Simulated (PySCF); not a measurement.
Consider C6H7B2F (SMILES CBCC#CC#CBF).

Input file:

```
{"job": {"kind": "nmr", "xc": "PBE0", "basis": "pcSseg-1"}, "charge": 0, "multiplicity": 1}
C     -3.669121     1.039895    -0.154545
B     -2.110946     0.902880    -0.261290
C     -1.461036    -0.542340    -0.274519
C     -0.023307    -0.574778    -0.260517
C      1.187070    -0.577441    -0.244372
C      2.538843    -0.598153    -0.240898
C      3.757038    -0.621696    -0.241256
B      5.255170    -0.652977    -0.226045
F      5.922131    -0.822132    -1.356479
H     -4.218031     0.102900    -0.209223
H     -3.923735     1.512690     0.794953
H     -4.063032     1.707164    -0.920098
H     -1.441276     1.861726    -0.322904
H     -1.813637    -1.069291    -1.169829
H     -1.835634    -1.122347     0.576787
H      5.891904    -0.537156     0.756925
```

Run with:

```sh
OMP_NUM_THREADS=1 python probes_run.py task.json out
```

Geometry: GFN2-xTB.

Method: PBE0/pcSseg-1, SCF density, gas phase, non-relativistic in PySCF 2.14.0.

Q: Predict the electron density and electron localisation function between the atoms.

A: C–C (1.21 Å): ρ is about 2.7 e/Å³ halfway; the ELF peaks at about 0.85 between the atoms (a short, multiple covalent bond).
C–B (1.50 Å): ρ is about 1.5 e/Å³ halfway; the ELF peaks at about 1 between the atoms (localised, covalent bonding).
C–H (1.09 Å): ρ is about 1.9 e/Å³ halfway; the ELF climbs to about 1 towards the hydrogen, as it does in any bond to H; an ordinary covalent bond to hydrogen.
C–C (1.35 Å): ρ is about 2.1 e/Å³ halfway; the ELF peaks at about 0.95 between the atoms: a covalent bond.

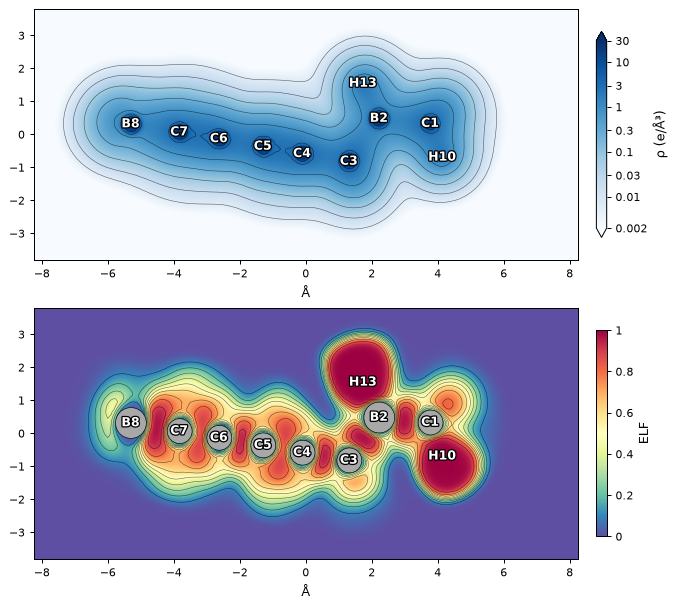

Computed electron density and electron localisation function on the plane of atoms B2, C3 and C4, in this order. Grey discs cover the atomic cores in the ELF map. 

The PBE0/pcSseg-1 NMR shielding run behind this (16 atoms in its input) took 69 s of wall time on one thread of AMD EPYC, with a peak memory of 0.89 GiB. The host was shared with other jobs.
